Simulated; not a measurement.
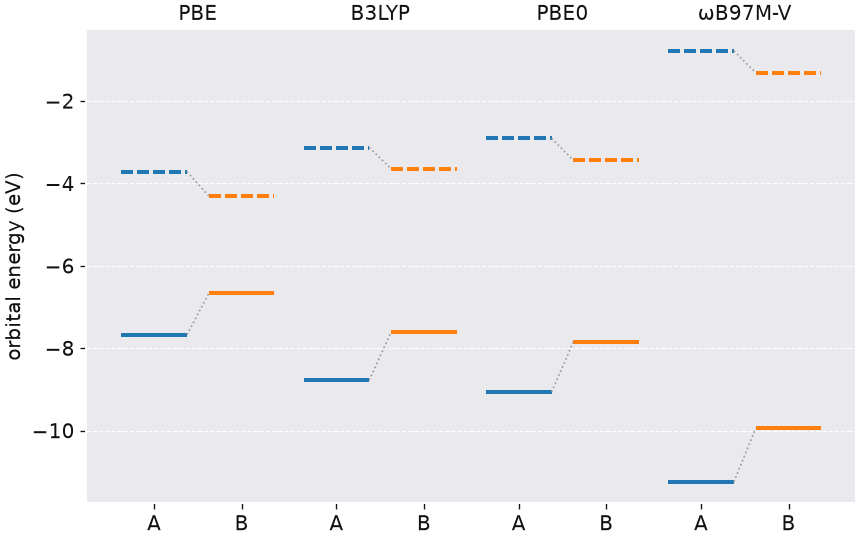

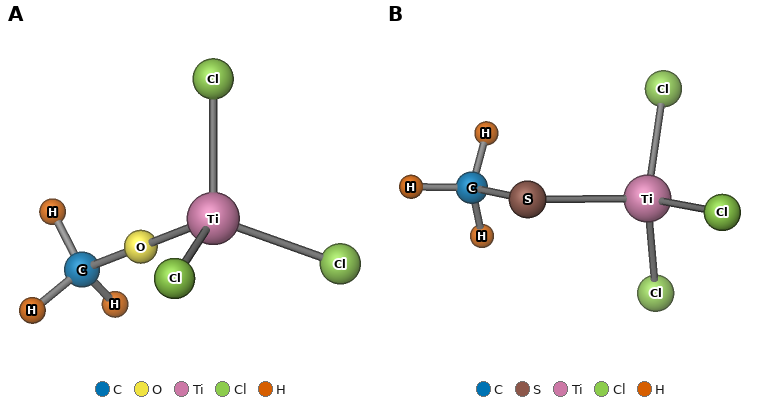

One change: A, CH₃Cl₃OTi (SMILES C[O][Ti]([Cl])([Cl])[Cl]), becomes B, CH₃Cl₃STi (SMILES C[S][Ti]([Cl])([Cl])[Cl]). CH₃O (bound through O) on Ti is replaced by CH₃S (bound through S). HOMO (solid) and LUMO (dashed) computed in def2-TZVPP at PBE0-D4/def2-TZVP geometries, both minima by their frequencies, gas phase.

Question: What does the change do to HOMO and LUMO?

Answer: PBE: the HOMO rises by 1.01 eV, the LUMO falls by 0.59 eV, and the separation goes from 3.96 to 2.36 eV. B3LYP: the HOMO rises by 1.17 eV, the LUMO falls by 0.51 eV, and the separation goes from 5.65 to 3.96 eV. PBE0: the HOMO rises by 1.22 eV, the LUMO falls by 0.54 eV, and the separation goes from 6.16 to 4.40 eV. ωB97M-V: the HOMO rises by 1.29 eV, the LUMO falls by 0.53 eV, and the separation goes from 10.46 to 8.64 eV.

Question: Do the functionals agree on the effect?

Answer: They agree on the direction for both levels; the HOMO shift lies between 1.01 and 1.29 eV and the LUMO shift between −0.59 and −0.51 eV, while the separations themselves differ by up to 6.5 eV between functionals.
